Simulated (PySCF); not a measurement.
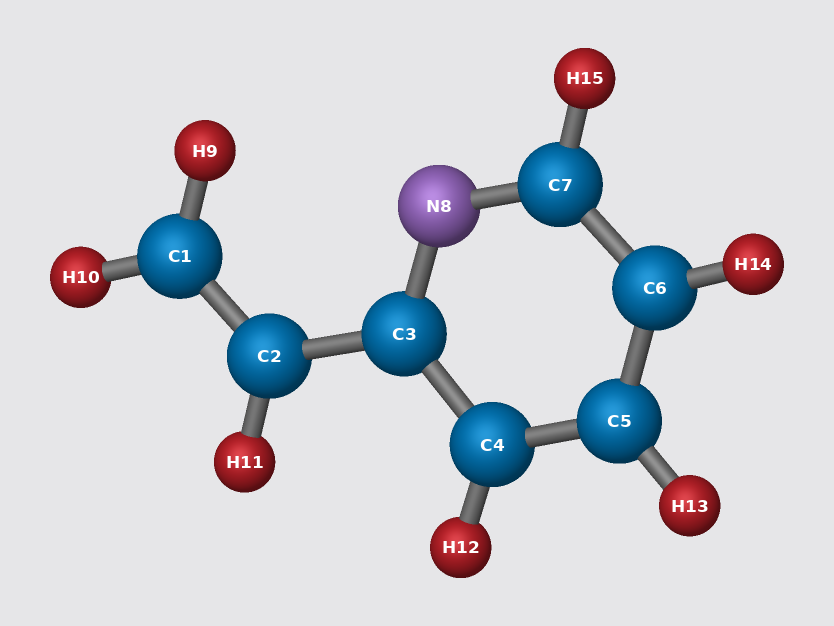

Every bond is drawn as one stick. The geometry was computed by an optimisation with PBE0-D3(BJ)/def2-SVP. No frequency run is at hand to confirm it as a minimum. Level of theory: PBE0/pcSseg-1 in chloroform (IEF-PCM) (PySCF 2.14.0).

Question. Which bond between heavy atoms has the highest Mayer bond order?

Answer. C1–C2, 1.93, at a length of 1.337 Å.

Question. Which bond between heavy atoms has the lowest Mayer bond order?

Answer. C2–C3, 1.05, at 1.470 Å.

List the Mayer bond orders of C1–C2, C2–C3, C3–C4, C3–N8, C4–C5, C5–C6, C6–C7, C7–N8 (bonds between heavy atoms, one of each equivalent set).

| bond | Mayer order | length (Å) |
| --- | --- | --- |
| C1–C2 | 1.93 | 1.337 |
| C2–C3 | 1.05 | 1.470 |
| C3–C4 | 1.30 | 1.403 |
| C3–N8 | 1.44 | 1.340 |
| C4–C5 | 1.43 | 1.391 |
| C5–C6 | 1.42 | 1.391 |
| C6–C7 | 1.38 | 1.398 |
| C7–N8 | 1.51 | 1.324 |

Timing: the PBE0/pcSseg-1 NMR shielding run behind this (15 atoms in its input) took 66 s of wall time on one thread (processor not recorded).
